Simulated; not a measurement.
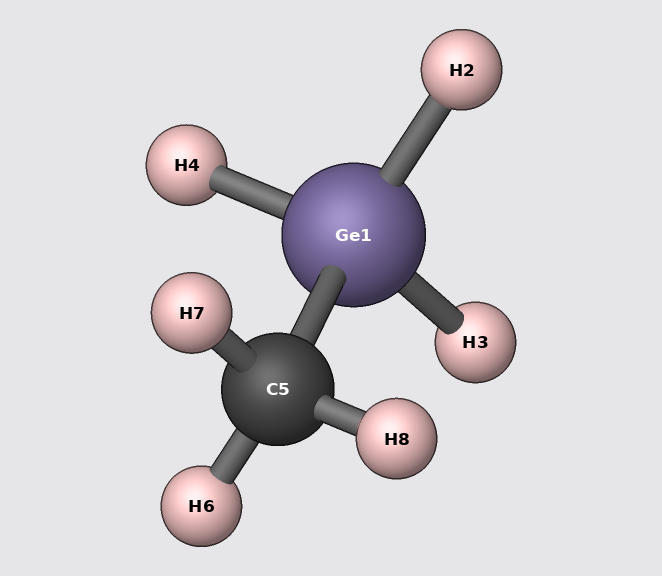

The questions are on Mulliken charges. The geometry was computed by an optimisation with PBE0-D4/def2-TZVP. Level of theory: RKS PBE0-D4/def2-TZVP.

List the Mulliken charges.

```json
{"atom": "Ge1", "value (e)": "0.09"}
{"atom": "H2", "value (e)": "−0.01"}
{"atom": "H3", "value (e)": "−0.01"}
{"atom": "H4", "value (e)": "−0.01"}
{"atom": "C5", "value (e)": "−0.50"}
{"atom": "H6", "value (e)": "0.15"}
{"atom": "H7", "value (e)": "0.15"}
{"atom": "H8", "value (e)": "0.15"}
```

Mulliken values depend strongly on the basis set and can even reverse the polarity of a bond.

Run time: the PBE0-D4/def2-TZVP relaxation behind this (8 atoms in its input) took 2.6 s of wall time on 4 threads of Arm Neoverse V2. The host was shared, and the program was a development build.
